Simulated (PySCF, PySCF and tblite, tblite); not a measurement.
**C₆H₁₃O+: a path driven as ring inversion, and NMR exchange**

How fast is ring inversion in C₆H₁₃O+ (`C[O+]1CCCCC1`), and when do the exchanging lines merge?

Computed with tblite 0.8.0 (tight binding) and PySCF 2.14.0 (DFT, with response routines of our own); each step states its level. Atoms count from 0 throughout.

### 1 The molecule as given

20 atoms, charge 1, multiplicity 1; geometry from: force field or distance geometry start.

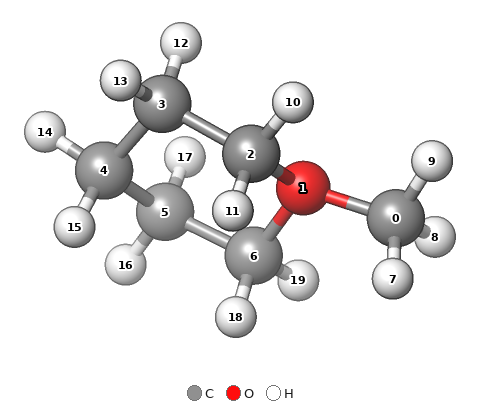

The starting geometry (carbon grey, oxygen red, hydrogen white), atoms numbered.

### 2 GFN2-xTB relaxation, start minimum

The job: settings as JSON, then the geometry in Å.

```
{"job": {"xc": "GFN2-xTB", "basis": "xTB", "kind": "relax"}, "charge": 1, "multiplicity": 1}
C      2.311900    -0.485700    -0.231100
O      0.901700    -0.229500    -0.326900
C      0.558900     1.121100    -0.048000
C     -0.902500     1.387400    -0.459600
C     -1.842200     0.395500     0.249200
C     -1.365900    -1.034200     0.014900
C      0.111300    -1.180000     0.393000
H      2.660900    -0.345300     0.802300
H      2.527600    -1.506700    -0.558100
H      2.842600     0.199600    -0.885700
H      1.193900     1.791300    -0.632800
H      0.699900     1.342300     1.014100
H     -1.012200     1.275000    -1.528300
H     -1.179800     2.407000    -0.200900
H     -2.864500     0.526200    -0.136300
H     -1.870500     0.612300     1.329500
H     -1.969800    -1.725200     0.608300
H     -1.497500    -1.303300    -1.039000
H      0.248600    -1.040200     1.482200
H      0.442600    -2.196900     0.150100
```

Started as:

```
> OMP_NUM_THREADS=1 python ens_run.py task.json out
```

The driver reads the study from task.json and runs its stages one after another.

What it wrote:

```text
step      E/eV     max force
  0    -628.60715    1.380
  1    -628.67062    0.478
  2    -628.68131    0.175
  3    -628.68336    0.101
  4    -628.68471    0.099
  5    -628.68623    0.097
  6    -628.68779    0.109
  7    -628.68906    0.096
  8    -628.68993    0.073
  9    -628.69070    0.071
 10    -628.69158    0.084
 11    -628.69241    0.087
 12    -628.69296    0.048
 13    -628.69333    0.045
 14    -628.69369    0.050
 15    -628.69401    0.055
 16    -628.69422    0.037
 17    -628.69433    0.024
 18    -628.69442    0.030
 19    -628.69456    0.045
 20    -628.69473    0.044
 21    -628.69488    0.028
 22    -628.69500    0.024
 23    -628.69513    0.032
 24    -628.69528    0.039
 25    -628.69542    0.030
 26    -628.69550    0.017
 27    -628.69556    0.018
 28    -628.69563    0.029
 29    -628.69571    0.033
 30    -628.69578    0.020
 31    -628.69582    0.014
 32    -628.69584    0.015
 33    -628.69588    0.021
 34    -628.69593    0.023
 35    -628.69597    0.013
 36    -628.69600    0.011
 37    -628.69603    0.019
 38    -628.69607    0.022
 39    -628.69612    0.017
 40    -628.69615    0.012
 41    -628.69618    0.012
 42    -628.69621    0.015
 43    -628.69624    0.012
 44    -628.69626    0.012
 45    -628.69628    0.012
 46    -628.69631    0.013
 47    -628.69633    0.013
 48    -628.69635    0.010
 49    -628.69636    0.008
 50    -628.69637    0.008
 51    -628.69638    0.007
 52    -628.69639    0.005
 53    -628.69639    0.004
 54    -628.69639    0.006
 55    -628.69639    0.006
 56    -628.69639    0.004
 57    -628.69640    0.002
```

It took 0.35 s on 1 thread of Intel Xeon Platinum 8375C at 2.90GHz, shared host.

Gain 0.089 eV; displacement 0.05 Å root mean square.

### 3 Relaxed scan, ring torsion 0 driven

The job: settings as JSON, then the geometry in Å.

```
{"job": {"xc": "GFN2-xTB", "basis": "xTB", "coordinate": [["t", [6, 1, 2, 3], 1.0]], "kind": "drive"}, "charge": 1, "multiplicity": 1}
C      2.313627    -0.479057    -0.201589
O      0.905127    -0.247592    -0.389079
C      0.532563     1.132200    -0.072937
C     -0.917779     1.367563    -0.465491
C     -1.830363     0.404792     0.286756
C     -1.372564    -1.021314     0.000039
C      0.090466    -1.190071     0.379501
H      2.611482    -0.332915     0.839027
H      2.536849    -1.500040    -0.510011
H      2.862169     0.209896    -0.843338
H      1.198735     1.776747    -0.649580
H      0.687081     1.309998     0.996958
H     -1.031387     1.222824    -1.540801
H     -1.170446     2.402391    -0.236830
H     -2.860409     0.537556    -0.037543
H     -1.789328     0.605846     1.358634
H     -1.958904    -1.740896     0.570505
H     -1.501376    -1.246349    -1.059618
H      0.245560    -1.010180     1.448928
H      0.443748    -2.190721     0.123433
```

What it wrote:

```text
point  coordinate     E/eV
  0    -49.100     -628.64978
  1    -35.600     -628.54549
  2    -21.800     -628.42442
  3     -7.800     -628.31398
  4      6.500     -628.24345
  5     21.100     -628.41980
  6     34.400     -628.50196
  7     47.800     -628.46304
  8     62.200     -628.45735
```

Wall time 2.9 s (1 thread of Intel Xeon Platinum 8375C at 2.90GHz, shared host).

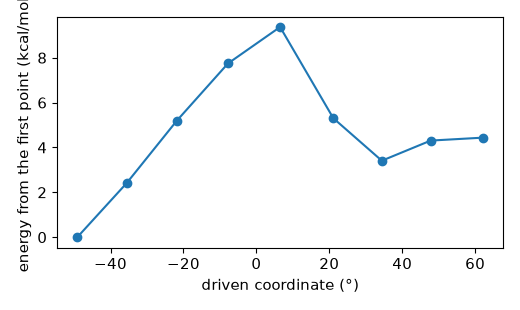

Energy along the scan.

### 4 Relaxed scan, ring torsion 3 driven

The job: settings as JSON, then the geometry in Å.

```
{"job": {"xc": "GFN2-xTB", "basis": "xTB", "coordinate": [["t", [3, 4, 5, 6], 1.0]], "kind": "drive"}, "charge": 1, "multiplicity": 1}
C      1.887188    -0.048501     0.735942
O      1.091714    -0.395741    -0.415904
C      0.473900     0.760950    -1.052712
C     -0.582004     1.430232    -0.178839
C     -1.425442     0.378182     0.560529
C     -1.334143    -0.965079    -0.158562
C      0.105836    -1.464546    -0.158258
H      1.281874     0.312604     1.567264
H      2.442542    -0.937170     1.035276
H      2.597346     0.721102     0.434659
H      0.043440     0.379195    -1.980557
H      1.282570     1.448073    -1.308608
H     -1.211111     2.030576    -0.835443
H     -0.119584     2.114699     0.531991
H     -2.464180     0.698616     0.606299
H     -1.084746     0.260728     1.590996
H     -1.947041    -1.708473     0.350063
H     -1.718140    -0.868936    -1.174284
H      0.355957    -1.907213     0.806110
H      0.270763    -2.207872    -0.943309
```

What it wrote:

```text
point  coordinate     E/eV
  0     49.700     -628.42142
  1     36.700     -628.33777
  2     23.200     -628.25671
  3      9.400     -628.25274
  4     -4.500     -628.30353
  5    -18.100     -628.40855
  6    -31.300     -628.53661
  7    -44.000     -628.64355
  8    -56.200     -628.68280
```

Run time: 2.1 s. Hardware: 1 thread of Intel Xeon Platinum 8375C at 2.90GHz, shared host.

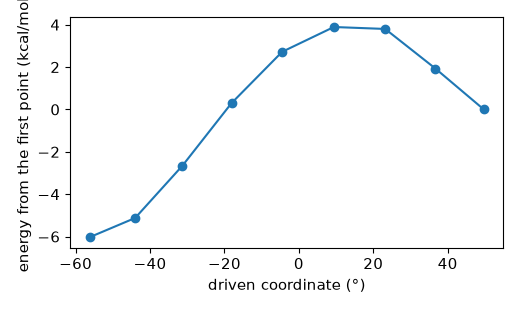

Energy along the scan.

### 5 Nudged elastic band, leg 1

The job: settings as JSON, then the geometry in Å.

```
{"job": {"xc": "GFN2-xTB", "basis": "xTB", "kind": "neb"}, "charge": 1, "multiplicity": 1}
C      2.313627    -0.479057    -0.201589
O      0.905127    -0.247592    -0.389079
C      0.532563     1.132200    -0.072937
C     -0.917779     1.367563    -0.465491
C     -1.830363     0.404792     0.286756
C     -1.372564    -1.021314     0.000039
C      0.090466    -1.190071     0.379501
H      2.611482    -0.332915     0.839027
H      2.536849    -1.500040    -0.510011
H      2.862169     0.209896    -0.843338
H      1.198735     1.776747    -0.649580
H      0.687081     1.309998     0.996958
H     -1.031387     1.222824    -1.540801
H     -1.170446     2.402391    -0.236830
H     -2.860409     0.537556    -0.037543
H     -1.789328     0.605846     1.358634
H     -1.958904    -1.740896     0.570505
H     -1.501376    -1.246349    -1.059618
H      0.245560    -1.010180     1.448928
H      0.443748    -2.190721     0.123433
```

What it wrote:

```text
image   E - E0 / eV
  0       0.0000
  1       0.1129
  2       0.3473
  3       0.4617
  4       0.3406
  5       0.2362
  6       0.1902
```

Wall time 2.8 s (1 thread of Intel Xeon Platinum 8375C at 2.90GHz, shared host); peak memory 0.2 GiB.

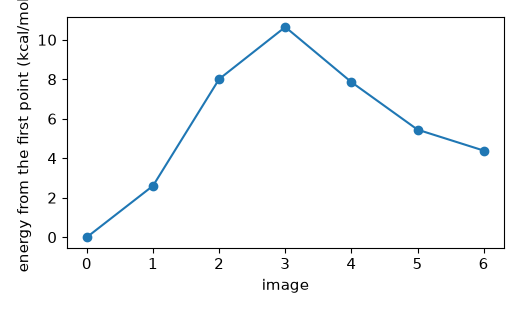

Energy along the band.

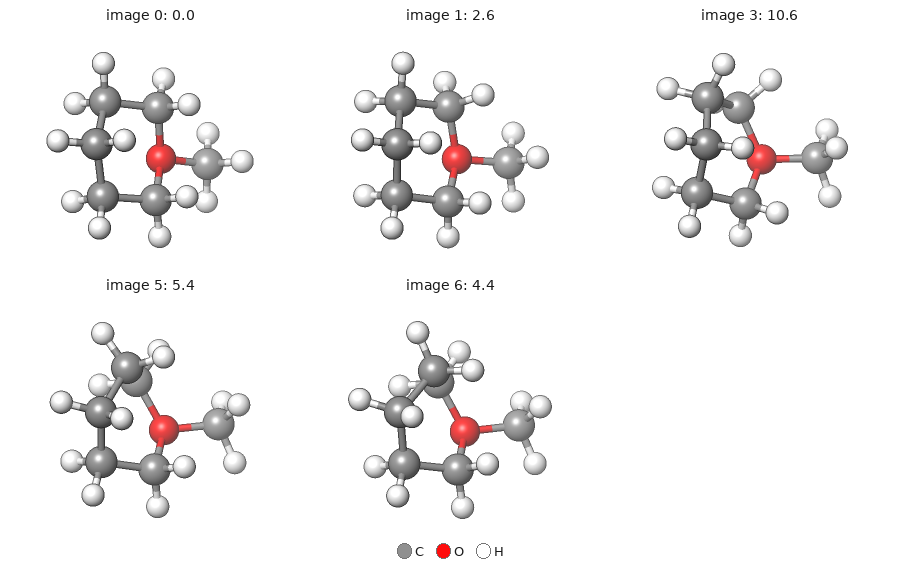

Images along the band, with energies in kcal/mol.

### 6 Saddle search, leg 1

The job: settings as JSON, then the geometry in Å.

```
{"job": {"xc": "GFN2-xTB", "basis": "xTB", "kind": "saddle"}, "charge": 1, "multiplicity": 1}
C      2.203336    -0.311811     0.414789
O      1.014342    -0.323315    -0.397049
C      0.516251     1.030824    -0.722204
C     -0.903901     1.425164    -0.279505
C     -1.624537     0.341254     0.514142
C     -1.370538    -0.995031    -0.169628
C      0.078843    -1.365418     0.060227
H      2.002301     0.049719     1.425999
H      2.591144    -1.329815     0.455668
H      2.945948     0.321754    -0.069523
H      0.592212     1.075967    -1.812280
H      1.238124     1.730710    -0.302010
H     -1.490206     1.638964    -1.173478
H     -0.855758     2.343043     0.304802
H     -2.688263     0.567536     0.542008
H     -1.269190     0.305036     1.545862
H     -1.986858    -1.784346     0.259634
H     -1.600178    -0.927837    -1.233235
H      0.240617    -1.528674     1.129669
H      0.366313    -2.263724    -0.493888
```

What it wrote:

```text
step      E/eV     max force
  0    -628.23472   0.0107
  1    -628.23892   0.0396
  2    -628.23631   0.0144
  3    -628.23798   0.0131
  4    -628.24002   0.0216
  5    -628.24182   0.0228
  6    -628.24344   0.0130
  7    -628.24523   0.0367
  8    -628.24426   0.0067
  9    -628.24528   0.0134
 10    -628.24622   0.0152
 11    -628.24710   0.0086
 12    -628.24818   0.0238
 13    -628.24757   0.0050
 14    -628.24818   0.0089
 15    -628.24876   0.0098
 16    -628.24933   0.0058
 17    -628.25007   0.0156
 18    -628.25079   0.0185
 19    -628.25150   0.0185
 20    -628.25243   0.0293
 21    -628.25343   0.0183
 22    -628.25448   0.0580
 23    -628.25397   0.0063
 24    -628.25466   0.0191
 25    -628.25533   0.0220
 26    -628.25599   0.0120
 27    -628.25670   0.0381
 28    -628.25633   0.0045
 29    -628.25675   0.0130
 30    -628.25713   0.0150
 31    -628.25746   0.0080
 32    -628.25777   0.0244
 33    -628.25762   0.0032
lowest wavenumbers (cm-1): -218.1 36.4 225.7 275.1 328.9 371.9
```

Run time: 10 s. Hardware: 1 thread of Intel Xeon Platinum 8375C at 2.90GHz, shared host; peak memory 0.2 GiB.

Point group C1; 1 imaginary mode, 218i cm⁻¹, carried by C3, C2, H13, H12. Steps downhill from it reached both ends.

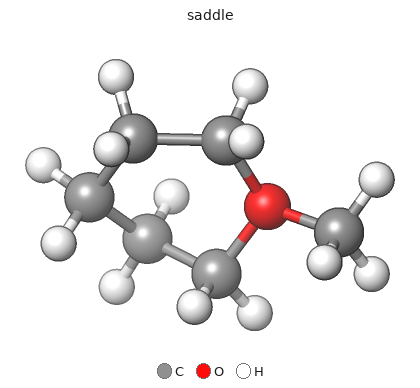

The saddle point.

### 7 Nudged elastic band, leg 2

The job: settings as JSON, then the geometry in Å.

```
{"job": {"xc": "GFN2-xTB", "basis": "xTB", "kind": "neb"}, "charge": 1, "multiplicity": 1}
C      2.268065    -0.201621     0.223985
O      1.009213    -0.356684    -0.456681
C      0.378471     0.924763    -0.819876
C     -0.678672     1.342373     0.184005
C     -1.838193     0.336759     0.174802
C     -1.321985    -1.059037    -0.198685
C      0.102725    -1.240496     0.290374
H      2.161628     0.359213     1.154858
H      2.662473    -1.195031     0.436554
H      2.956632     0.312708    -0.445966
H     -0.065048     0.765598    -1.805950
H      1.173488     1.665210    -0.907490
H     -1.032721     2.337741    -0.080843
H     -0.235771     1.417918     1.178904
H     -2.598093     0.642620    -0.542129
H     -2.307368     0.316844     1.157306
H     -1.942555    -1.829223     0.257599
H     -1.356726    -1.216462    -1.277137
H      0.172139    -1.019636     1.359558
H      0.465162    -2.253943     0.102783
```

What it wrote:

```text
image   E - E0 / eV
  0       0.0000
  1       0.0123
  2       0.0335
  3       0.0617
  4       0.0752
  5       0.0584
  6       0.0451
```

Run time: 1.6 s. Hardware: 1 thread of Intel Xeon Platinum 8375C at 2.90GHz, shared host; peak memory 0.2 GiB.

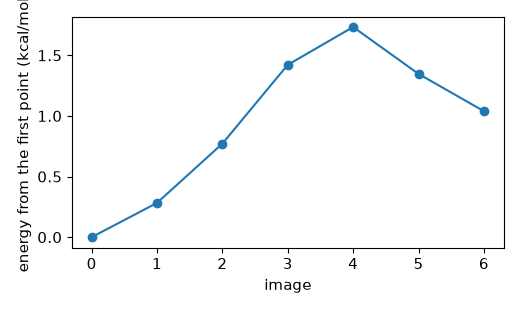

Energy along the band.

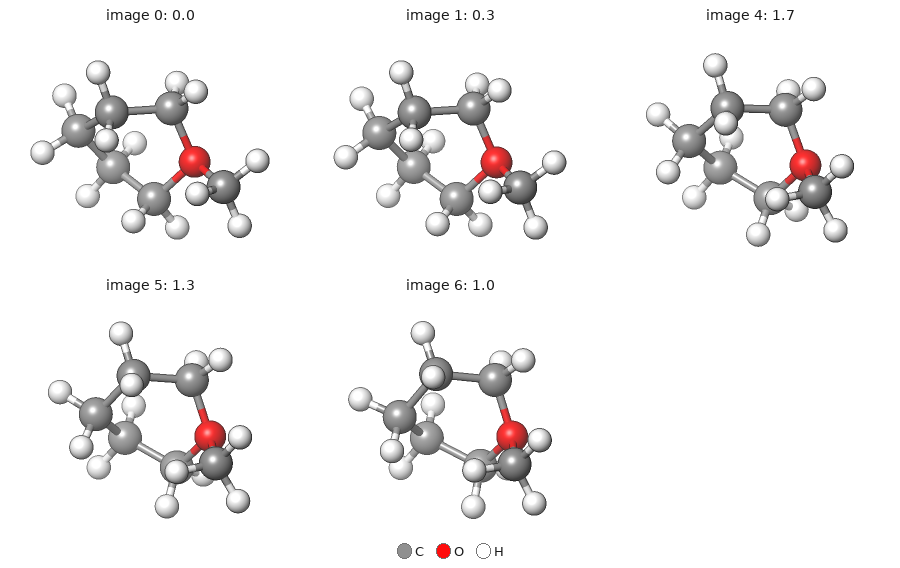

Images along the band, with energies in kcal/mol.

### 8 Saddle search, leg 2

The job: settings as JSON, then the geometry in Å.

```
{"job": {"xc": "GFN2-xTB", "basis": "xTB", "kind": "saddle"}, "charge": 1, "multiplicity": 1}
C      2.030233    -0.057755     0.586498
O      1.088222    -0.388626    -0.453584
C      0.423545     0.788999    -1.006298
C     -0.560157     1.408535    -0.029936
C     -1.601292     0.368912     0.430160
C     -1.330642    -1.003561    -0.190763
C      0.121851    -1.425923    -0.028629
H      1.533670     0.332206     1.475689
H      2.587661    -0.959799     0.837026
H      2.725931     0.684922     0.197130
H     -0.079833     0.444830    -1.911131
H      1.211344     1.487340    -1.293694
H     -1.036843     2.247953    -0.534013
H     -0.029532     1.823953     0.827117
H     -2.601069     0.686375     0.140286
H     -1.595111     0.286875     1.517126
H     -1.940733    -1.756052     0.309722
H     -1.618953    -1.007309    -1.241634
H      0.327070    -1.661724     1.016368
H      0.344639    -2.300151    -0.647440
```

What it wrote:

```text
step      E/eV     max force
  0    -628.43098   0.0420
  1    -628.44556   0.0982
  2    -628.43659   0.0336
  3    -628.44495   0.0209
  4    -628.44693   0.0596
  5    -628.44635   0.0241
  6    -628.44723   0.0065
  7    -628.44725   0.0020
lowest wavenumbers (cm-1): -72.6 182.3 223.8 295.3 368.9 423.1
```

Wall time 3.8 s (1 thread of Intel Xeon Platinum 8375C at 2.90GHz, shared host); peak memory 0.2 GiB.

Point group C1; 1 imaginary mode, 73i cm⁻¹, carried by C4, C0, C6. Steps downhill from it reached both ends.

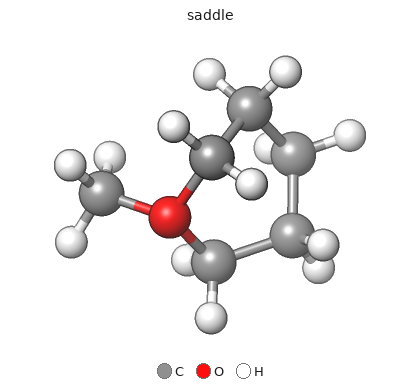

The saddle point.

### 9 Nudged elastic band, leg 3

The job: settings as JSON, then the geometry in Å.

```
{"job": {"xc": "GFN2-xTB", "basis": "xTB", "kind": "neb"}, "charge": 1, "multiplicity": 1}
C      1.887188    -0.048501     0.735942
O      1.091714    -0.395741    -0.415904
C      0.473900     0.760950    -1.052712
C     -0.582004     1.430232    -0.178839
C     -1.425442     0.378182     0.560529
C     -1.334143    -0.965079    -0.158562
C      0.105836    -1.464546    -0.158258
H      1.281874     0.312604     1.567264
H      2.442542    -0.937170     1.035276
H      2.597346     0.721102     0.434659
H      0.043440     0.379195    -1.980557
H      1.282570     1.448073    -1.308608
H     -1.211111     2.030576    -0.835443
H     -0.119584     2.114699     0.531991
H     -2.464180     0.698616     0.606299
H     -1.084746     0.260728     1.590996
H     -1.947041    -1.708473     0.350063
H     -1.718140    -0.868936    -1.174284
H      0.355957    -1.907213     0.806110
H      0.270763    -2.207872    -0.943309
```

What it wrote:

```text
image   E - E0 / eV
  0       0.0000
  1       0.1212
  2       0.2344
  3       0.2011
  4       0.0390
  5      -0.1651
  6      -0.2230
```

Run time: 1.4 s. Hardware: 1 thread of Intel Xeon Platinum 8375C at 2.90GHz, shared host; peak memory 0.2 GiB.

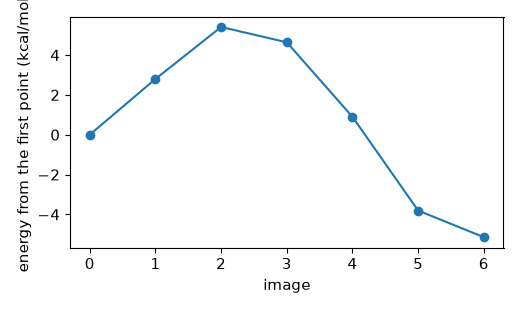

Energy along the band.

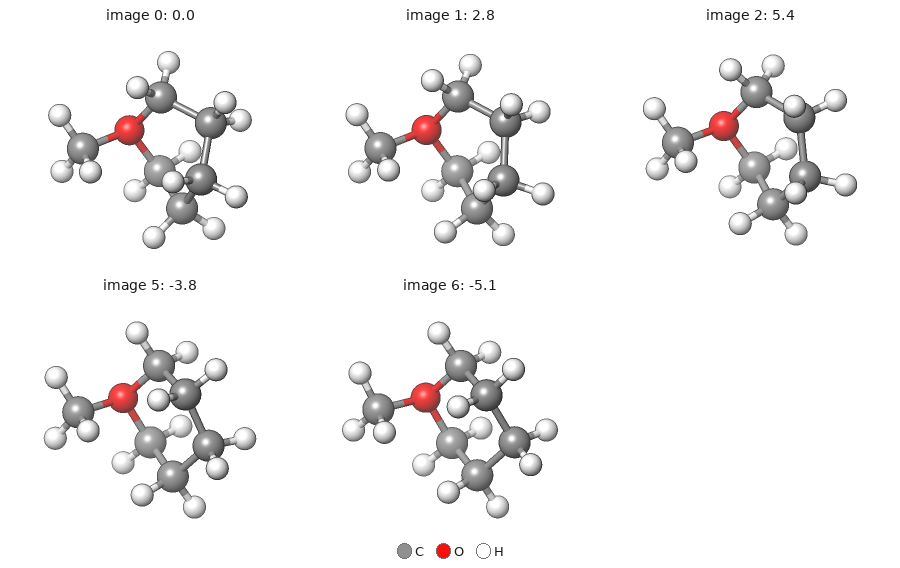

Images along the band, with energies in kcal/mol.

### 10 Saddle search, leg 3

The job: settings as JSON, then the geometry in Å.

```
{"job": {"xc": "GFN2-xTB", "basis": "xTB", "kind": "saddle"}, "charge": 1, "multiplicity": 1}
C      1.890222    -0.082645     0.743579
O      1.125951    -0.367507    -0.447648
C      0.493976     0.798154    -1.057080
C     -0.492850     1.445587    -0.110866
C     -1.581843     0.458978     0.341083
C     -1.271728    -1.043023     0.131164
C      0.155563    -1.444950    -0.285235
H      1.263279     0.145740     1.605973
H      2.497561    -0.963290     0.954194
H      2.552992     0.754024     0.527274
H      0.008144     0.430328    -1.964178
H      1.296993     1.483316    -1.336317
H     -0.945022     2.297855    -0.617527
H      0.047204     1.847118     0.747428
H     -2.502653     0.679243    -0.196482
H     -1.793978     0.637981     1.394559
H     -1.527338    -1.579664     1.044332
H     -1.943670    -1.420532    -0.638701
H      0.591746    -2.144420     0.428725
H      0.135452    -1.932295    -1.264277
```

What it wrote:

```text
step      E/eV     max force
  0    -628.22664   0.0422
  1    -628.23455   0.0689
  2    -628.24109   0.0760
  3    -628.24716   0.0730
  4    -628.25149   0.0990
  5    -628.25420   0.1243
  6    -628.25692   0.0457
  7    -628.25723   0.0141
  8    -628.25734   0.0075
  9    -628.25735   0.0046
 10    -628.25735   0.0037
lowest wavenumbers (cm-1): -202.7 71.5 180.1 221.3 360.0 417.8
```

Run time: 3.5 s. Hardware: 1 thread of Intel Xeon Platinum 8375C at 2.90GHz, shared host; peak memory 0.2 GiB.

Point group C1; 1 imaginary mode, 203i cm⁻¹, carried by C5, C4, H15, H14. Steps downhill from it reached both ends.

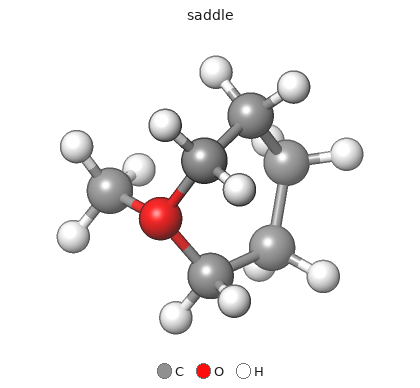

The saddle point.

(Part 1 of 4 ends here.)
